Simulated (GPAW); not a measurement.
**Screening of a field by puckered SnTe monolayer**

How does puckered SnTe monolayer screen a perpendicular field?

Main program and level: GPAW 26.7.0; GPAW, PAW setups; layer in a repeated cell with vacuum, relaxation of atoms and in-plane cell, in the first sound run; inputs show where later runs differ.

### 1. Starting point

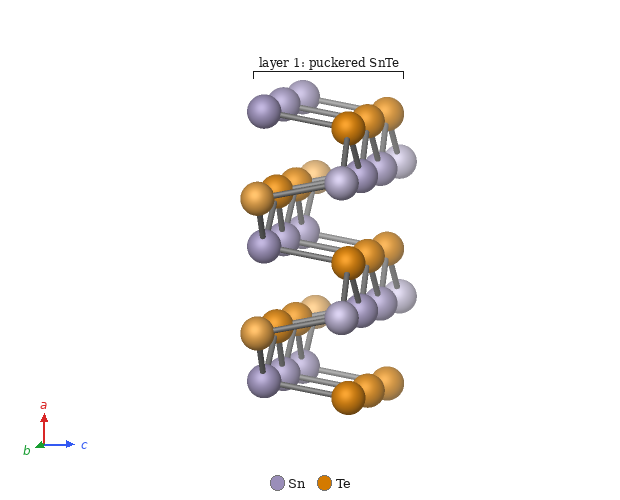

The starting structure, seen from the side, with the c axis across the page (tin purple, tellurium orange). 2×2×1 cells are drawn. Some periodic images of atoms are drawn too.

The cell holds 4 atoms: 2 Sn and 2 Te. Cell: a = 4.570 Å, b = 4.550 Å, c = 16.981 Å, α = 90.0°, β = 90.0°, γ = 90.0°. Vacuum lies along c.

Coordinates:

```cif
data_structure
_symmetry_space_group_name_H-M 'P 1'
_symmetry_Int_Tables_number 1
_cell_length_a 4.5700
_cell_length_b 4.5500
_cell_length_c 16.9808
_cell_angle_alpha 90.000
_cell_angle_beta 90.000
_cell_angle_gamma 90.000
_cell_volume 353.09
loop_
_atom_site_label
_atom_site_type_symbol
_atom_site_fract_x
_atom_site_fract_y
_atom_site_fract_z
_atom_site_occupancy
Sn1 Sn 0.06000 0.00000 0.41223 1
Te2 Te 0.44000 0.50000 0.41812 1
Te3 Te 0.94000 0.00000 0.58188 1
Sn4 Sn 0.56000 0.50000 0.58777 1
```

### 2. Relaxing the atoms

Forces are removed first; all later runs use this geometry.

run.py reads:

```python
import json
import numpy as np
from ase import Atoms
from ase.filters import FrechetCellFilter
from ase.optimize import BFGS
from gpaw import GPAW, PW

slab = Atoms(
    ['Sn', 'Te', 'Te', 'Sn'],
    positions=[
        [0.27420, 0.00000, 7.00000],
        [2.01080, 2.27500, 7.10000],
        [4.29580, 0.00000, 9.88080],
        [2.55920, 2.27500, 9.98080]],
    cell=[[4.57, 0.0, 0.0], [0.0, 4.55, 0.0], [0.0, 0.0, 16.9808]],
    pbc=[True, True, True])

slab.calc = GPAW(mode=PW(600), xc='PBE', kpts={'size': (6, 6, 1), 'gamma': True},
                 occupations={'name': 'fermi-dirac', 'width': 0.05}, nbands='200%',
                 convergence={'density': 1e-05}, maxiter=200,
                 symmetry={'tolerance': 1e-3}, txt='slab.txt')
result = {}
# The in-plane cell is free; stress needs a cell that repeats along all three vectors
path = []
opt = BFGS(FrechetCellFilter(slab, mask=[1, 1, 0, 0, 0, 1]), maxstep=0.2)
opt.attach(lambda: path.append((slab.get_potential_energy(), slab.positions.tolist(), slab.get_forces().tolist())))
result['relaxed'] = bool(opt.run(fmax=0.02, steps=45))
result['path'] = path
result['cell'] = slab.cell.tolist()
print('in-plane lattice', slab.cell.cellpar().round(4)[[0, 1, 5]])
energy = slab.get_potential_energy()
fermi = slab.calc.get_fermi_level()
v = slab.calc.get_electrostatic_potential().mean((0, 1)) - fermi
n = slab.calc.get_pseudo_density().mean((0, 1))
L = slab.cell[2, 2]
z = np.arange(len(v)) * L / len(v)
low, high = slab.positions[:, 2].min(), slab.positions[:, 2].max()
below, above = np.interp([low - 4.8, high + 4.8], z, v)
slopes = [np.interp(x, z, np.gradient(v, z)) for x in (low - 4.8, high + 4.8)]
eps = np.array([[slab.calc.get_eigenvalues(k, s) for k in range(len(slab.calc.get_ibz_k_points()))]
                for s in range(slab.calc.get_number_of_spins())]) - fermi
top, bottom = eps[eps < 0].max(), eps[eps > 0].min()
dipole = slab.get_dipole_moment()[2]
print(f'energy {energy:.4f} eV, Fermi level {fermi:.4f} eV, dipole {dipole:.5f} e A')
print(f'potential 4.8 A off the faces, from the Fermi level: lower {below:.4f} eV, upper {above:.4f} eV')
print(f'slope of the potential there: lower {slopes[0]:.5f}, upper {slopes[1]:.5f} eV/A')
print(f'nearest levels on the mesh: {top:.4f} and {bottom:.4f} eV')
print('magnetic moment', round(slab.get_magnetic_moment(), 3))
result.update(energy=energy, fermi=fermi, dipole=dipole, below=below, above=above, slopes=slopes, edges=[top, bottom],
              z=z.tolist(), v=v.tolist(), n=n.tolist(), positions=slab.positions.tolist(),
              forces=slab.get_forces(apply_constraint=False).tolist(), moments=slab.get_magnetic_moments().tolist())
json.dump(result, open('result.json', 'w'))
```

Run with:

```console
$ OMP_NUM_THREADS=1 OPENBLAS_NUM_THREADS=1 python run.py
```

Log:

```text
Step          Energy          fmax
BFGS:    0      -15.070723        1.003091
BFGS:    1      -15.146012        0.846730
BFGS:    2      -15.329849        0.224782
BFGS:    3      -15.340570        0.228751
BFGS:    4      -15.344201        0.273588
BFGS:    5      -15.349081        0.293302
BFGS:    6      -15.358730        0.266539
BFGS:    7      -15.370463        0.207465
BFGS:    8      -15.378040        0.182604
BFGS:    9      -15.381621        0.184307
BFGS:   10      -15.384930        0.164838
BFGS:   11      -15.386962        0.159805
BFGS:   12      -15.389783        0.151987
BFGS:   13      -15.394397        0.118571
BFGS:   14      -15.396610        0.133736
BFGS:   15      -15.397813        0.128661
BFGS:   16      -15.399547        0.101960
BFGS:   17      -15.401294        0.091548
BFGS:   18      -15.402640        0.082672
BFGS:   19      -15.403398        0.052680
BFGS:   20      -15.403543        0.032936
BFGS:   21      -15.403574        0.030312
BFGS:   22      -15.403701        0.022602
BFGS:   23      -15.403878        0.019700
in-plane lattice [ 4.6255  4.525  90.    ]
energy -15.4039 eV, Fermi level -0.1872 eV, dipole -0.00047 e A
potential 4.8 A off the faces, from the Fermi level: lower 3.7889 eV, upper 3.7889 eV
slope of the potential there: lower -0.00018, upper 0.00017 eV/A
nearest levels on the mesh: -0.5970 and 0.6572 eV
magnetic moment 0.0
```

It took 44 min on 1 thread of Arm Neoverse V2, shared host; peak memory 1 GiB.

This step gave:

| Quantity | Value |
| --- | --- |
| dipole along the normal | -4.71e-4 e·Å |
| levels nearest the Fermi level on the mesh | -0.5970, 0.6572 eV from the Fermi level |

The electrostatic potential energy of an electron (without an applied field's), less the Fermi level, planar mean by z:

```csv
z (Å),"electrostatic potential energy of an electron (without an applied field's), less the Fermi level, planar mean (eV)"
0,3.79
2,3.79
4,3.77
6,0.00365
8,-0.940
10,-19.4
12,3.56
14,3.79
16,3.79
```

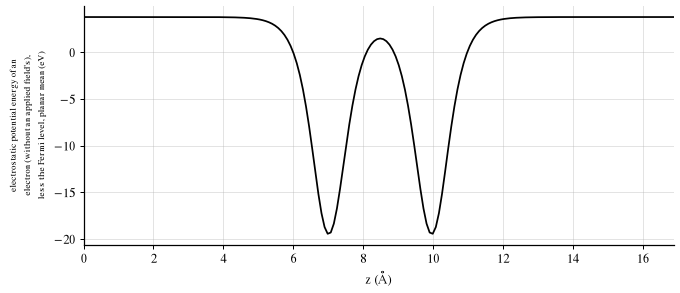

Electrostatic potential energy of an electron (without an applied field's), less the Fermi level, planar mean against z.

The pseudo valence density, planar mean by z:

```csv
z (Å),"pseudo valence density, planar mean (e/Å³)"
3,4.0e-5
4,6.5e-4
5,0.0106
6,0.140
7,0.664
8,0.168
9,0.174
10,0.644
11,0.135
12,0.00993
13,6.1e-4
14,3.8e-5
```

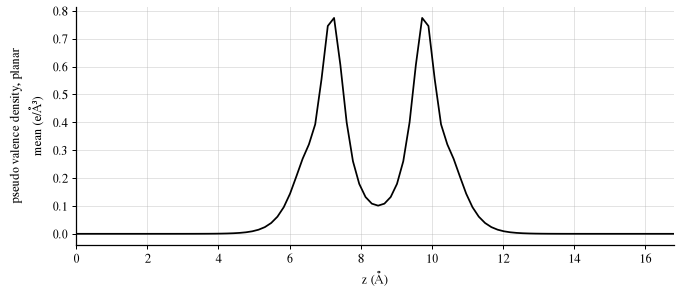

Pseudo valence density, planar mean, plotted against z.

The relaxation lowered the energy of the cell by 0.333 eV (energies extrapolated to zero smearing; the optimiser's log prints free energies). The largest force left on a free atom is 0.020 eV/Å.

### 3. The slab's potential

The work function is the vacuum plateau of the electrostatic potential less the Fermi level; a dipole layer lets the two faces have plateaus of their own.

This step: GPAW, PAW setups; slab in vacuum (GPAW 26.7.0).

The cell differs from the one that the last finished run ended in (c 16.981 → 17.156 Å).

run.py, as its differences from that of step 2:

```diff
@@ -3,4 +3,2 @@
 from ase import Atoms
-from ase.filters import FrechetCellFilter
-from ase.optimize import BFGS
 from gpaw import GPAW, PW
@@ -10,22 +8,15 @@
     positions=[
-        [0.27420, 0.00000, 7.00000],
-        [2.01080, 2.27500, 7.10000],
-        [4.29580, 0.00000, 9.88080],
-        [2.55920, 2.27500, 9.98080]],
-    cell=[[4.57, 0.0, 0.0], [0.0, 4.55, 0.0], [0.0, 0.0, 16.9808]],
-    pbc=[True, True, True])
+        [0.10185, 0.00000, 7.23149],
+        [2.21097, 2.26252, 7.00000],
+        [4.52375, 0.00000, 10.15580],
+        [2.41466, 2.26252, 9.92426]],
+    cell=[[4.62549, -0.0, 0.0], [0.0, 4.52505, 0.0], [0.0, 0.0, 17.1558]],
+    pbc=[True, True, False])
 
-slab.calc = GPAW(mode=PW(600), xc='PBE', kpts={'size': (6, 6, 1), 'gamma': True},
+slab.calc = GPAW(mode=PW(400), xc='PBE', kpts={'size': (6, 6, 1), 'gamma': True},
                  occupations={'name': 'fermi-dirac', 'width': 0.05}, nbands='200%',
                  convergence={'density': 1e-05}, maxiter=200,
+                 poissonsolver={'dipolelayer': 'xy'},
                  symmetry={'tolerance': 1e-3}, txt='slab.txt')
 result = {}
-# The in-plane cell is free; stress needs a cell that repeats along all three vectors
-path = []
-opt = BFGS(FrechetCellFilter(slab, mask=[1, 1, 0, 0, 0, 1]), maxstep=0.2)
-opt.attach(lambda: path.append((slab.get_potential_energy(), slab.positions.tolist(), slab.get_forces().tolist())))
-result['relaxed'] = bool(opt.run(fmax=0.02, steps=45))
-result['path'] = path
-result['cell'] = slab.cell.tolist()
-print('in-plane lattice', slab.cell.cellpar().round(4)[[0, 1, 5]])
 energy = slab.get_potential_energy()
```

Log:

```text
energy -15.1398 eV, Fermi level -0.2235 eV, dipole -0.00047 e A
potential 4.8 A off the faces, from the Fermi level: lower 3.7892 eV, upper 3.7892 eV
slope of the potential there: lower -0.00026, upper 0.00026 eV/A
nearest levels on the mesh: -0.5977 and 0.6578 eV
magnetic moment 0.0
```

Run time: 69 s. Hardware: 1 thread; peak memory 0.28 GiB.

Numbers from this step:

```yaml
dipole_along_the_normal: -4.68e-4 e·Å
levels_nearest_the_fermi_level_on_the_mesh: -0.5977, 0.6578 eV from the Fermi level
upper_work_function: 3.789 eV
lower_work_function: 3.789 eV
upper_ionisation_energy: 4.387 eV
```

The electrostatic potential energy of an electron (without an applied field's), less the Fermi level, planar mean by z:

```csv
z (Å),"electrostatic potential energy of an electron (without an applied field's), less the Fermi level, planar mean (eV)"
0,3.79
2,3.79
4,3.78
6,0.799
8,-2.01
10,-19.2
12,3.50
14,3.79
16,3.79
```

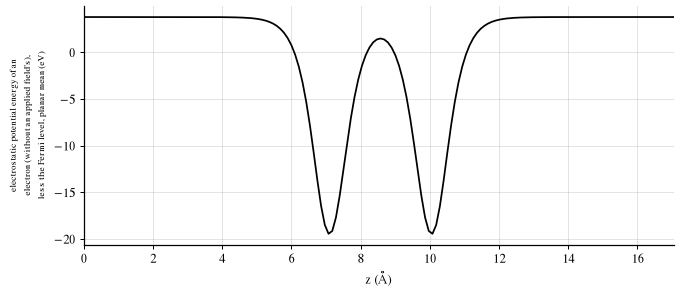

Electrostatic potential energy of an electron (without an applied field's), less the Fermi level, planar mean, plotted against z.

The pseudo valence density, planar mean by z:

```csv
z (Å),"pseudo valence density, planar mean (e/Å³)"
3,3.2e-5
4,5.1e-4
5,0.00840
6,0.115
7,0.579
8,0.202
9,0.148
10,0.709
11,0.164
12,0.0126
13,7.9e-4
14,4.9e-5
```

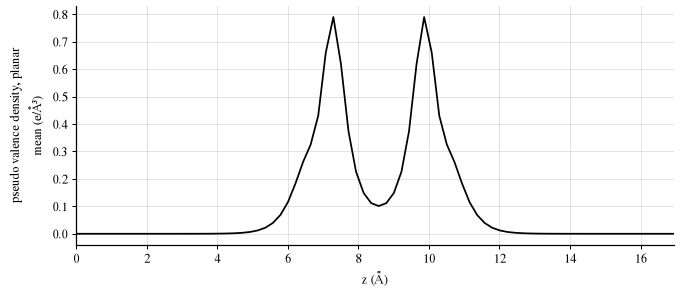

Pseudo valence density, planar mean against z.

The layer is gapped, so the Fermi level lies somewhere inside the gap, set by smearing and numerics, and these work functions are no property of the material; the band edges below the vacuum level are. The potential is flat to 2.6e-4 eV/Å where it is read, so the vacuum is wide enough.

### 4. In a field

A uniform field along the normal polarises the slab; the atoms stay fixed, so this is the electronic response alone.

run.py, as its differences from that of step 3:

```diff
@@ -4,2 +4,3 @@
 from gpaw import GPAW, PW
+from gpaw.external import ConstantElectricField
 
@@ -19,2 +20,3 @@
                  poissonsolver={'dipolelayer': 'xy'},
+                 external=ConstantElectricField(-0.2, [0, 0, 1]),
                  symmetry={'tolerance': 1e-3}, txt='slab.txt')
```

Log:

```text
energy -15.1534 eV, Fermi level -0.2258 eV, dipole -0.13602 e A
potential 4.8 A off the faces, from the Fermi level: lower 3.2049 eV, upper 4.3807 eV
slope of the potential there: lower -0.00018, upper 0.00038 eV/A
nearest levels on the mesh: -0.5975 and 0.6577 eV
magnetic moment 0.0
```

It took 77 s on 1 thread; peak memory 0.31 GiB.

This step gave:

| Item | Value |
| --- | --- |
| dipole along the normal | -0.1360 e·Å |
| levels nearest the Fermi level on the mesh | -0.5975, 0.6577 eV from the Fermi level |
| potential below the slab, the applied field's own ramp left out | 3.205 eV from the Fermi level |
| potential above the slab, the applied field's own ramp left out | 4.381 eV from the Fermi level |

Table of electrostatic potential energy of an electron (without an applied field's), less the Fermi level, planar mean by z:

```csv
z (Å),"electrostatic potential energy of an electron (without an applied field's), less the Fermi level, planar mean (eV)"
0,3.79
1,3.20
2,3.20
3,3.20
4,3.20
5,3.03
6,0.308
7,-19.1
8,-2.12
9,-0.174
10,-18.9
11,-0.303
12,4.07
13,4.36
14,4.38
15,4.38
16,4.38
17,4.06
```

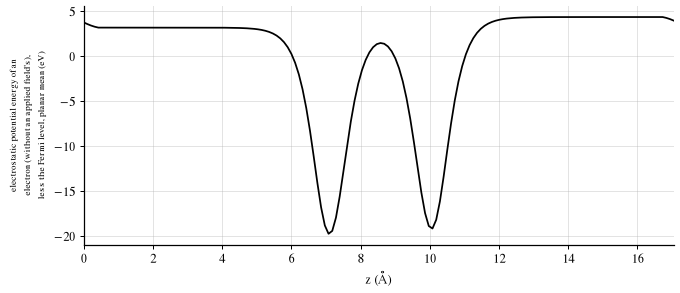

Electrostatic potential energy of an electron (without an applied field's), less the Fermi level, planar mean, plotted against z.

The dipole is now -0.136 e Å, against -4.7e-4 in the run without a field.

### 5. In a field

run.py, as its differences from that of step 4:

```diff
@@ -20,3 +20,3 @@
                  poissonsolver={'dipolelayer': 'xy'},
-                 external=ConstantElectricField(-0.2, [0, 0, 1]),
+                 external=ConstantElectricField(-0.1, [0, 0, 1]),
                  symmetry={'tolerance': 1e-3}, txt='slab.txt')
```

Log:

```text
energy -15.1432 eV, Fermi level -0.2241 eV, dipole -0.06800 e A
potential 4.8 A off the faces, from the Fermi level: lower 3.4962 eV, upper 4.0841 eV
slope of the potential there: lower -0.00021, upper 0.00031 eV/A
nearest levels on the mesh: -0.5976 and 0.6578 eV
magnetic moment 0.0
```

Wall time 76 s (1 thread); peak memory 0.31 GiB.

Numbers from this step:

* dipole along the normal: -0.06800 e·Å
* levels nearest the Fermi level on the mesh: -0.5976, 0.6578 eV from the Fermi level
* potential below the slab, the applied field's own ramp left out: 3.496 eV from the Fermi level
* potential above the slab, the applied field's own ramp left out: 4.084 eV from the Fermi level

Electrostatic potential energy of an electron (without an applied field's), less the Fermi level, planar mean against z:

```csv
z (Å),"electrostatic potential energy of an electron (without an applied field's), less the Fermi level, planar mean (eV)"
0,3.79
2,3.50
4,3.49
6,0.554
8,-2.06
10,-19.1
12,3.78
14,4.08
16,4.08
```

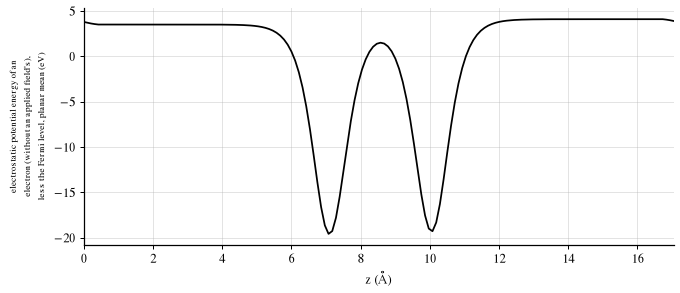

Electrostatic potential energy of an electron (without an applied field's), less the Fermi level, planar mean against z.

The dipole is now -0.0680 e Å, against -4.7e-4 in the run without a field.

### 6. In a field

run.py, as its differences from that of step 5:

```diff
@@ -20,3 +20,3 @@
                  poissonsolver={'dipolelayer': 'xy'},
-                 external=ConstantElectricField(-0.1, [0, 0, 1]),
+                 external=ConstantElectricField(-0.05, [0, 0, 1]),
                  symmetry={'tolerance': 1e-3}, txt='slab.txt')
```

Log:

```text
energy -15.1407 eV, Fermi level -0.2236 eV, dipole -0.03400 e A
potential 4.8 A off the faces, from the Fermi level: lower 3.6424 eV, upper 3.9364 eV
slope of the potential there: lower -0.00023, upper 0.00028 eV/A
nearest levels on the mesh: -0.5977 and 0.6578 eV
magnetic moment 0.0
```

Wall time 88 s (1 thread); peak memory 0.31 GiB.

### 7. In a field

run.py, as its differences from that of step 6:

```diff
@@ -20,3 +20,3 @@
                  poissonsolver={'dipolelayer': 'xy'},
-                 external=ConstantElectricField(-0.05, [0, 0, 1]),
+                 external=ConstantElectricField(0.05, [0, 0, 1]),
                  symmetry={'tolerance': 1e-3}, txt='slab.txt')
```

Log:

```text
energy -15.1407 eV, Fermi level -0.2236 eV, dipole 0.03399 e A
potential 4.8 A off the faces, from the Fermi level: lower 3.9363 eV, upper 3.6425 eV
slope of the potential there: lower -0.00028, upper 0.00023 eV/A
nearest levels on the mesh: -0.5977 and 0.6578 eV
magnetic moment 0.0
```

The job ended after 91 s (1 thread; peak memory 0.31 GiB).

### 8. Field on

run.py, as its differences from that of step 7:

```diff
@@ -20,3 +20,3 @@
                  poissonsolver={'dipolelayer': 'xy'},
-                 external=ConstantElectricField(0.05, [0, 0, 1]),
+                 external=ConstantElectricField(0.1, [0, 0, 1]),
                  symmetry={'tolerance': 1e-3}, txt='slab.txt')
```

Log:

```text
energy -15.1432 eV, Fermi level -0.2241 eV, dipole 0.06799 e A
potential 4.8 A off the faces, from the Fermi level: lower 4.0840 eV, upper 3.4962 eV
slope of the potential there: lower -0.00031, upper 0.00021 eV/A
nearest levels on the mesh: -0.5976 and 0.6578 eV
magnetic moment 0.0
```

The job ended after 78 s (1 thread; peak memory 0.31 GiB).

The dipole is now 0.0680 e Å, against -4.7e-4 in the run without a field.

### 9. Field on

run.py, as its differences from that of step 8:

```diff
@@ -20,3 +20,3 @@
                  poissonsolver={'dipolelayer': 'xy'},
-                 external=ConstantElectricField(0.1, [0, 0, 1]),
+                 external=ConstantElectricField(0.2, [0, 0, 1]),
                  symmetry={'tolerance': 1e-3}, txt='slab.txt')
```

Log:

```text
energy -15.1534 eV, Fermi level -0.2258 eV, dipole 0.13600 e A
potential 4.8 A off the faces, from the Fermi level: lower 4.3807 eV, upper 3.2050 eV
slope of the potential there: lower -0.00038, upper 0.00018 eV/A
nearest levels on the mesh: -0.5975 and 0.6577 eV
magnetic moment 0.0
```

It took 76 s on 1 thread; peak memory 0.31 GiB.

(Part 1 of 2 ends here.)

[Logs are printed without paths, hosts, clocks, repeated set-up lines and the standing remarks that a program may print on its own settings, such as how far it seeks lower states.]

[Hosts, paths, dates, database ids (printed as entryN), source tags and the programs' standing remarks are cut or masked in the printed files.]
